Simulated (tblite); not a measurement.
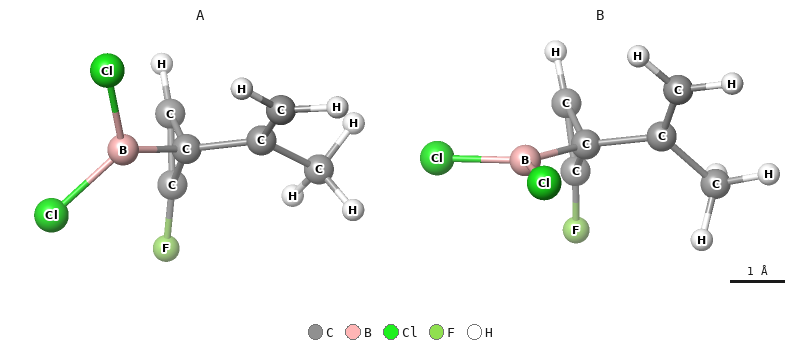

Two geometries of C6H6BCl2F, drawn at one scale. One is the start of a relaxation, the other its converged end. The picture is a ball-and-stick view, seen from a free direction.

Theory: GFN2-xTB geometry optimisation, gas phase (tblite 0.8.0). 

Which of the two is the end point?

Structure B is the relaxed one. A Cl atom moves most after the best rigid fit: 2.27 Å. By element the largest moves are Cl 2.27 Å, H 1.52 Å, F 0.44 Å, C 0.44 Å, B 0.21 Å. Near-neighbour distances that change, for instance: B–Cl 1.851 → 1.715 Å, B–Cl 1.827 → 1.726 Å, C–C 1.477 → 1.564 Å, C–F 1.365 → 1.310 Å. Bond angles that change, for instance: H–C–H 113.2° → 107.9°, C–C–H 116.7° → 121.8°, C–C–H 149.0° → 153.8°. Groups turn about B–C by about 65°, C–C by about 60°, C–C by about 25°. After 164 geometry steps the energy has fallen by 0.824 eV. Cost: 2.7 s on 1 thread of Arm Neoverse N1 (shared host).
